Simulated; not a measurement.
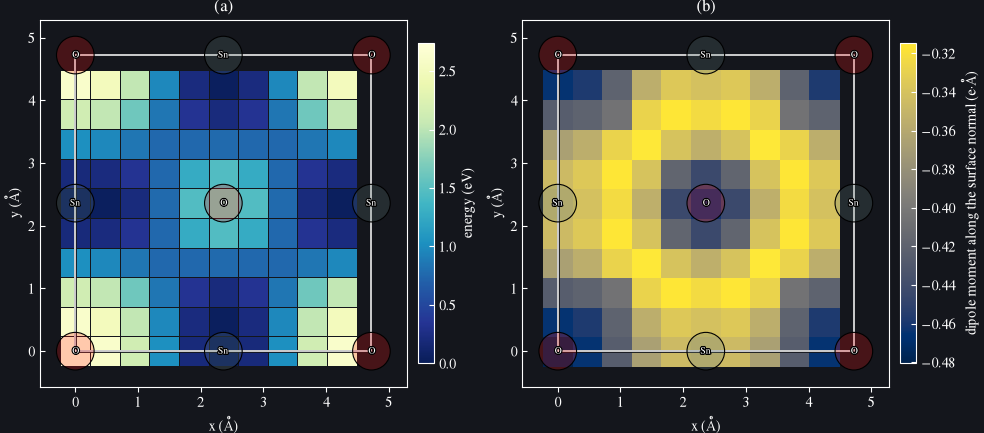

F on a two-dimensional sheet of SnO of the antiPbO type (4 atoms of substrate and one adsorbate in a 1 × 1 cell). F is moved over the surface cell; relaxed at each place: the height of the adsorbate's atoms; substrate rigid; the origin of the map has the adsorbate above O3. Places are given modulo a cell vector. The map is drawn in real space over the plane of the surface. The scan uses a 10 × 10 grid; 21 points were computed and 79 follow by symmetry. Energies are in eV, from the lowest grid point. The magnetic moment jumps between some neighbouring points. With one adsorbate in each 1 × 1 cell, its nearest image is 4.7 Å away, so neighbouring adsorbates interact. These are results of an electronic-structure code, DFT PBE+D3(BJ), scalar-relativistic, plane waves, PAW, not measurements. Settings: cutoff 420 eV, k-mesh 6×6×1, gaussian smearing 0.05 eV, spin-polarised.

Panel (a) is the energy and panel (b) the computed dipole moment along the surface normal on the same grid.

Drawn: one coloured cell a grid point, labelled circles for the atoms of the top layer, the outline of one cell of the plane.

**How does the dipole moment along the surface normal vary over the map, and what is it at the lowest grid point?**

It runs from −0.48 e·Å at the top site over a surface O atom, (0/10, 0/10) of the cell vectors to −0.31 e·Å at (3/10, 3/10) of the cell vectors [nearest 2 Sn at 2.40 Å and 2 O at 2.42 Å]. At the lowest grid point, the top site over a surface Sn atom, (0/10, 5/10) of the cell vectors, it is −0.35 e·Å.

PAW datasets: the set soft_1.

The run behind this (5 atoms in its input) took 58 min (wall time) on one thread of Intel Xeon Platinum 8259CL (Skylake/Cascade Lake). Launch command: `dft run input.yaml --threads 1 --pin off --max-ram 3072MiB --backend cpu --events-out ev --progress --plain --runs-dir out`. The host was shared with other jobs. The program was a development build.
